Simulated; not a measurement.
**Single-point calculation of Ga$_{5}$As$_{3}$P$_{2}$**

- system: Ga$_{5}$As$_{3}$P$_{2}$ (I-4m2, 10 atoms in the cell)
- method: DFT, PBE, plane waves, PAW, no spin polarisation

The structure was made by a generator, so it may or may not be a known phase. Figures and captions count atoms from 1; the log counts them from 0 in places.

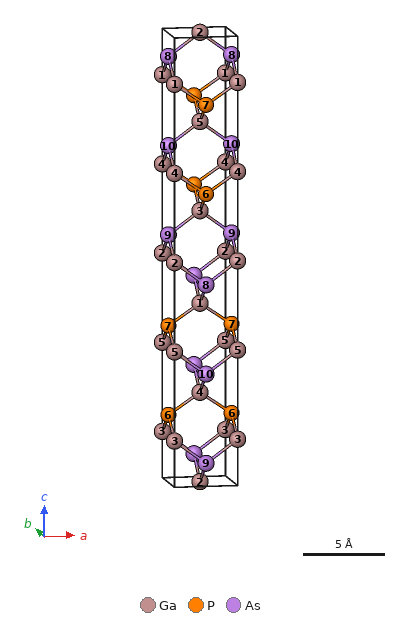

*The input geometry (ball-and-stick view of the cell 2 times as large as that of the calculation, set on its symmetry axes, seen slightly off an axis; atoms are numbered from 1 in the order of the input). An atom can appear more than once, as a periodic image.*

Near neighbours in the periodic cell (some may lie outside the picture): Ga has 2 As at 2.47 Å and 2 P at 2.41 Å; Ga has 4 As at 2.47 Å; P has 4 Ga at 2.41 Å; As has 4 Ga at 2.47 Å.

Input
```yaml
crystal:
  lattice:
    - [-1.9963464283, 1.9963464283, 14.1269933408]
    - [1.9963464283, -1.9963464283, 14.1269933408]
    - [1.9963464283, 1.9963464283, -14.1269933408]
  atoms:
    - { symbol: Ga, position: [0.8970415733, 0.8970415733, 0.0] }
    - { symbol: Ga, position: [0.5, 0.5, 0.0] }
    - { symbol: Ga, position: [0.1029584267, 0.1029584267, 0.0] }
    - { symbol: Ga, position: [0.6985881508, 0.6985881508, 0.0] }
    - { symbol: Ga, position: [0.3014118492, 0.3014118492, 0.0] }
    - { symbol: P, position: [0.6507691471, 0.1507691471, 0.5] }
    - { symbol: P, position: [0.8492308529, 0.3492308529, 0.5] }
    - { symbol: As, position: [0.4485471751, 0.9485471751, 0.5] }
    - { symbol: As, position: [0.0514528249, 0.5514528249, 0.5] }
    - { symbol: As, position: [0.25, 0.75, 0.5] }
basis:
  ecutwfc: 420
kpoints:
  mp_grid: { grid: [10, 10, 10] }
hamiltonian:
  xc: pbe
scf:
  occupations: { method: fixed }
  convergence: { dr2_threshold: 1.0e-06 }
output:
  forces: true
  eigenvalues: true
  stress: true
```

Machine: 4 threads of Intel Xeon @ 2.50GHz (Skylake/Cascade Lake), 189 GiB of memory available, shared host.

Command:
```bash
dft run input.yaml --threads 4 --pin off --max-ram 8192MiB --backend cpu --events-out ev --progress --plain --runs-dir out
```

What the program printed
```
Warning: scf.convergence.dr2_threshold = 1e-6 eV is looser than this run's default, which is 1e-7 eV or tighter. The error in the forces grows as the threshold's square root, so leave the key out unless less accurate forces are enough
Warning: output.stress: scf.convergence.dr2_threshold = 1e-6 eV is looser than the 1e-9 eV advised for a printed stress (1e-10 eV for each atom of the cell: 10). What an SCF threshold leaves in a stress goes as its square root, and in the free energy as the threshold itself, and one threshold admits the most on a small cell: of the crystals measured, under no hybrid functional and no lock of the moments, on runs that ended without the residual-converged pass, on stresses that held no estimate of that error, the worst erred by over 100 MPa in a component at 1e-7 eV an atom and by under 5 at 1e-10. Set scf.convergence.dr2_threshold to 1e-9 eV or tighter. The threshold is an SCF's pass mark: one that does not reach it within its budget of iterations ends unconverged, or closes short of it on a stop that the run arms, and scf.convergence.dr2_threshold's page says what that costs each kind of run
basis.fft_grid_basis auto: the FFT boxes are laid along the combinations [[1, 0, 1], [0, 1, 1], [0, 0, 1]] of the cell's own vectors, 3.993, 3.993 and 14.406 Å long. The dense box has 27×27×100 points. Along the cell's own vectors, as sized, it would have 100×100×100, 13.72 times as many. Of the 8 symmetry operations that the crystal satisfies within crystal.symmetry.tolerance (time reversal apart; of a slab, those that keep its plane) the dense box along the cell's own vectors carries 8, and the one as laid loses 6 of those. basis.fft_grid_basis: typed keeps the cell's own vectors: state it where this run's energies or levels are differenced outside the engine with another run's, or held beside a run that keeps those vectors.
Engine: dft, x86_64-unknown-linux-gnu
Pseudopotentials: kind: paw
Pseudopotential: Ga, paw, valence charge 13, recommended cutoff 420 eV (normal), Ga.paw
Pseudopotential: P, paw, valence charge 5, recommended cutoff 420 eV (normal), P.paw
Pseudopotential: As, paw, valence charge 15, recommended cutoff 420 eV (normal), As.paw
Functional definition: PBE
  parameter kappa = 0.804
  parameter beta = 0.06672455060314922
  exchange = pbe_x(kappa = kappa, mu = beta*pi^2/3)
  correlation = pbe_c(beta = beta)
Crystal: 10 atoms, lattice volume = 225.207 Å³
Basis set: ecut = 420 eV, 4435 PW (Γ), FFT grids on a1+a3, a2+a3, a3, exchange–correlation on 54×54×200 points (8 copies of the dense FFT grid, shifted against one another)
Bands: 72, of which v1, the nominal top of the filled ones, is band 60 counted from 1 (59 counted from 0)
Symmetry: 8 space group operations
Space group: I-4m2 (ITA 119), of the structure as read, at distance tolerance 6.1e-5 Å
k-points: 102 of 1000 (time reversal used)
Non-local potential: Ga, projectors of the file, l = 0: 2, l = 1: 2, l = 2: 3, l = 3: 1
Non-local potential: P, projectors of the file, l = 0: 2, l = 1: 2, l = 2: 2
Non-local potential: As, projectors of the file, l = 0: 2, l = 1: 2, l = 2: 3, l = 3: 1
PAW form: soft (Blöchl's): semilocal exchange-correlation on the pseudo side does not see the compensation charge
PAW one-centre angular grid: Ga, 590 points (default); XC on 64 Gauss nodes
PAW one-centre angular grid: P, 110 points (default); XC on 64 Gauss nodes
PAW one-centre angular grid: As, 590 points (default); XC on 64 Gauss nodes
Initial density: superposition of atomic densities (neutral atoms: chi_scale 0, normalization atom), corrected by the library's trained network
Initial wavefunctions: pseudopotential atomic-orbital guess
Functional: x = pbe(κ = 0.804, μ = 0.2195149727645171), c = pbe(β = 0.06672455060314922)
SCF iter   1: F=—  HF=-34998.623879 eV  |F-HF|=—  |Δ(HF+E_count)|=         —  Δρ=1.68e-3  dr2=1.11e-2  ethr=1.77e-3  ⟨swp⟩=5.1  Hψ=23572  notcnv=0  defer=891
preconditioner: auto → Resta (q_TF=auto, 2.457 Å⁻¹)  ε∞=3.8  [insulator: Δε(μ)=0.664 eV  Ē_g=14.048 eV  n_scr=62 (ndim 8)  ℏωp=23.5 eV  f_vac=0.061  ε∞_Penn≈3.8]
SCF iter   2: F=—  HF=-34998.615352 eV  |F-HF|=—  |Δ(HF+E_count)|=   8.53e-3  Δρ=1.02e-3  dr2=3.11e-3  ethr=9.28e-6  ⟨swp⟩=2.6  Hψ=13451  notcnv=0  defer=1020
SCF iter   3: F=—  HF=-34998.615165 eV  |F-HF|=—  |Δ(HF+E_count)|=   1.88e-4  Δρ=4.69e-4  dr2=8.06e-4  ethr=2.59e-6  ⟨swp⟩=2.0  Hψ=11503  notcnv=0  defer=714
automatic band count: iteration 3 solves 69 bands in place of 72: the levels show a gap, and the empty bands left out lie too high to hold charge; the band table lists the bands solved (type scf.n_extra_bands for more)
SCF iter   4: F=—  HF=-34998.615329 eV  |F-HF|=—  |Δ(HF+E_count)|=   1.65e-4  Δρ=1.83e-4  dr2=1.06e-4  ethr=6.71e-7  ⟨swp⟩=2.0  Hψ=10966  notcnv=0  defer=714
SCF iter   5: F=—  HF=-34998.615427 eV  |F-HF|=—  |Δ(HF+E_count)|=   9.75e-5  Δρ=4.89e-5  dr2=8.03e-6  ethr=8.82e-8  ⟨swp⟩=2.0  Hψ=11299  notcnv=0  defer=714
SCF iter   6: F=—  HF=-34998.615437 eV  |F-HF|=—  |Δ(HF+E_count)|=   1.02e-5  Δρ=1.38e-5  dr2=1.30e-6  ethr=6.69e-9  ⟨swp⟩=2.3  Hψ=12892  notcnv=0  defer=714
SCF iter   7: F=-34998.615437 eV  HF=-34998.615437 eV  |F-HF|=4.60e-8  |Δ(HF+E_count)|=   1.95e-7  Δρ=5.08e-6  dr2=9.82e-8  ethr=8.33e-10  ⟨swp⟩=13.3  Hψ=34444  notcnv=0
SCF 1 converged in 7 iterations: F = -34998.615437 eV  dr2 = 9.82e-8
  greatest PAW one-centre occupation: 0.999 electrons in one spin orbital (limit 2), on the As atom at site 7 (counted from 0), in its partial waves of l = 2
```

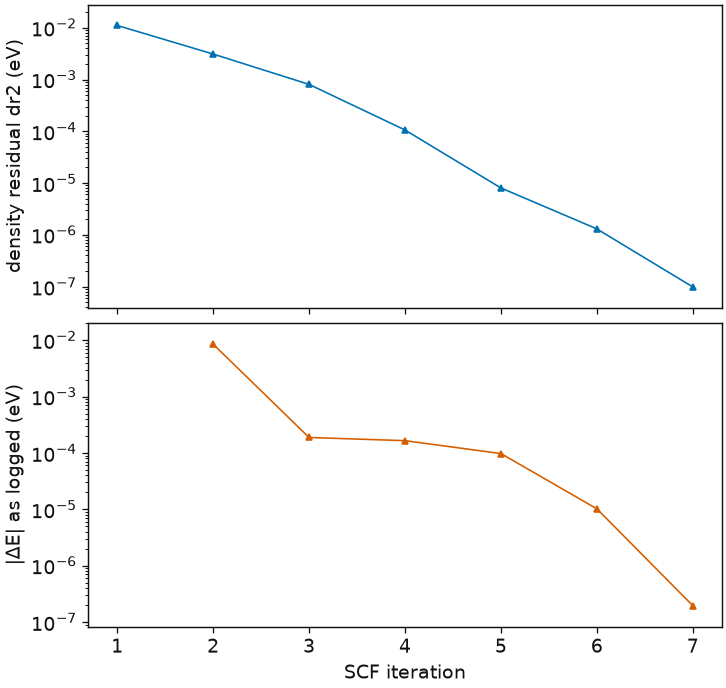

*Convergence of the self-consistent field: density residual dr2 and size of the energy change against the SCF iteration.*

The residual falls at every step.

```
SCF converged after 7 iterations
Free energy (F): -34998.615437 eV
Harris-Foulkes:  -34998.615437 eV  (|F-HF|=4.60e-8)
Internal energy: -34998.615437 eV  (E = F + TS)
E sigma→0 (E₀):  -34998.615437 eV
Fermi energy:    7.288741 eV
--- Per-component energies (eV) ---
  E_band       = -1110.502535
  E_kinetic    = 1025.107274
  E_local      = -17039.201356  (includes V_loc(G=0)·N_el)
  E_nonlocal   = 180.261323
  E_hartree    = 8374.241083
  E_xc         = -704.001976
  E_vxc        = -646.581317  (∫ρ·V_xc dr)
  E_paw        = -16590.489587  (= ΣΔE_a)
  E_vpaw       = -1378.563543  (= ΣTr[D̂ρ^β])
  E_aug_tail   = -0.000608  (compensation charges beyond the density's cutoff)
  E_ewald      = -10244.531589
  E_smearing   = -0.000000  (= −TS)
  E_closure    = 0.000000  (closes the sum)
  Σ components = -34998.615437   (vs F -34998.615437, Δ=0.00e0)
--- Forces (eV/Å), atoms counted from 1 ---
  atom   1  Ga    -0.00000000     0.00000000     0.00005716
  atom   2  Ga    -0.00000000     0.00000000    -0.00000000
  atom   3  Ga    -0.00000000     0.00000000    -0.00005716
  atom   4  Ga    -0.00000000     0.00000000     0.00002018
  atom   5  Ga    -0.00000000    -0.00000000    -0.00002018
  atom   6  P      0.00000000     0.00000000     0.00004805
  atom   7  P      0.00000000     0.00000000    -0.00004805
  atom   8  As     0.00000000     0.00000000    -0.00000760
  atom   9  As     0.00000000     0.00000000     0.00000760
  atom  10  As     0.00000000     0.00000000     0.00000000
  max |Σ_I F_I| component: 4.34e-17 eV/Å
--- Stress (GPa, compression-positive) ---
       -0.000076       0.000000      -0.000000
        0.000000      -0.000076       0.000000
       -0.000000       0.000000      -0.000136
  P = ⅓ Tr σ = -0.0001 GPa (-0.001 kbar)
--- Band table (eV; the first three rows and the last of 102) ---
  k-point 0: bands = ["-27.6968", "-27.6968", "-27.6954", "-27.6954", "-27.6940", "-27.6936", "-27.6892", "-27.6890", "-27.6880", "-27.6880", "-27.6850", "-27.6845", "-27.6842", "-27.6813", "-27.6757", "-7.4663", "-7.4554", "-7.4120", "-7.4020", "-7.3731", "-7.3731", "-7.3630", "-7.3611", "-7.3611", "-7.3456", "-7.3456", "-7.3308", "-7.3308", "-7.3222", "-7.3172", "-7.3047", "-7.3047", "-7.3047", "-7.3015", "-7.2962", "-7.2932", "-7.2853", "-7.2829", "-7.2680", "-7.2600", "-5.0955", "-4.5559", "-4.4353", "-3.0637", "-2.9547", "1.2671", "1.2690", "4.0849", "4.2282", "4.7691", "4.7691", "4.8878", "4.8878", "5.9384", "5.9384", "6.2114", "6.2114", "7.2445", "7.2887", "7.2887", "7.9588", "8.7629", "8.7916", "9.3009", "9.4068", "9.7257", "9.8694", "10.5968", "10.6640"]
  k-point 1: bands = ["-27.6969", "-27.6968", "-27.6955", "-27.6954", "-27.6937", "-27.6934", "-27.6891", "-27.6889", "-27.6881", "-27.6881", "-27.6848", "-27.6846", "-27.6842", "-27.6812", "-27.6758", "-7.4626", "-7.4521", "-7.4143", "-7.4049", "-7.3838", "-7.3692", "-7.3644", "-7.3608", "-7.3554", "-7.3480", "-7.3467", "-7.3365", "-7.3321", "-7.3182", "-7.3153", "-7.3089", "-7.3068", "-7.3025", "-7.3004", "-7.2966", "-7.2933", "-7.2866", "-7.2843", "-7.2664", "-7.2615", "-4.9417", "-4.4207", "-4.2988", "-3.0004", "-2.8930", "1.2256", "1.2260", "3.5553", "3.6209", "4.4144", "4.4614", "4.6971", "4.7921", "5.5001", "5.6879", "5.8568", "6.3401", "6.5322", "6.8257", "6.8626", "9.2650", "9.5040", "9.5368", "9.8816", "10.0228", "10.2093", "10.3305", "10.6192", "10.7629"]
  k-point 2: bands = ["-27.6971", "-27.6967", "-27.6957", "-27.6954", "-27.6931", "-27.6929", "-27.6888", "-27.6887", "-27.6882", "-27.6882", "-27.6847", "-27.6844", "-27.6843", "-27.6810", "-27.6759", "-7.4566", "-7.4467", "-7.4252", "-7.4175", "-7.4088", "-7.3601", "-7.3586", "-7.3564", "-7.3505", "-7.3459", "-7.3458", "-7.3437", "-7.3326", "-7.3153", "-7.3152", "-7.3087", "-7.3050", "-7.3034", "-7.3000", "-7.2942", "-7.2939", "-7.2912", "-7.2886", "-7.2658", "-7.2622", "-4.4977", "-4.0375", "-3.9107", "-2.8454", "-2.7442", "1.0892", "1.1003", "2.6325", "2.6527", "3.8083", "3.8198", "4.1382", "4.6156", "4.7022", "4.8267", "4.8917", "6.0367", "6.0619", "6.4687", "6.5824", "9.6587", "9.9535", "10.1404", "10.5516", "11.0142", "11.1682", "11.4382", "11.5246", "12.0310"]
  k-point 101: bands = ["-27.6968", "-27.6968", "-27.6954", "-27.6954", "-27.6940", "-27.6936", "-27.6892", "-27.6890", "-27.6880", "-27.6880", "-27.6850", "-27.6845", "-27.6842", "-27.6813", "-27.6757", "-7.4697", "-7.4449", "-7.4300", "-7.3857", "-7.3720", "-7.3720", "-7.3686", "-7.3638", "-7.3638", "-7.3413", "-7.3413", "-7.3336", "-7.3336", "-7.3228", "-7.3159", "-7.3063", "-7.3044", "-7.3044", "-7.3006", "-7.2961", "-7.2934", "-7.2850", "-7.2831", "-7.2680", "-7.2600", "-4.9580", "-4.9265", "-3.9048", "-3.6977", "-2.5743", "0.6521", "2.5495", "2.6285", "4.6719", "4.6719", "5.1301", "5.1301", "5.5213", "5.5213", "5.7913", "5.8562", "6.8096", "6.8096", "6.9289", "6.9289", "8.8431", "8.8837", "8.9395", "9.1942", "9.3232", "9.4086", "10.2375", "10.2765", "10.6698"]
```

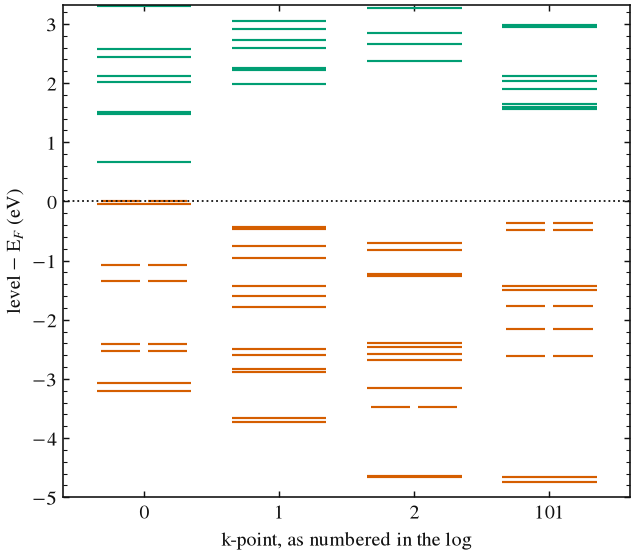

*Kohn–Sham levels near the Fermi level (dotted) at the few k-points that the log prints; levels within 0.02 eV of each other stand side by side.*

Among these points the highest filled and lowest empty levels are 0.67 eV apart, which is the gap on the mesh.

Key numbers

| quantity | value |
| --- | --- |
| outcome | converged |
| space group (tolerance 0.01 Å) | I-4m2 (119) |
| electrons treated | 120 |
| free energy | −34998.6154 eV |
| Fermi energy | 7.289 eV |
| gap on the k-point mesh | 0.67 eV |
| pressure | 0.00 GPa |
| largest force (length of the vector) | under 0.001 eV/Å |
| wall time | 67 s (CPU time 4.3 min) |
| peak memory | 1.4 GiB |

Settings chosen away from the usual ones: scf.convergence.dr2_threshold set to 1e-06. Warnings of the run: the SCF threshold is loose for the printed forces; the SCF threshold is looser than advised for the printed stress.
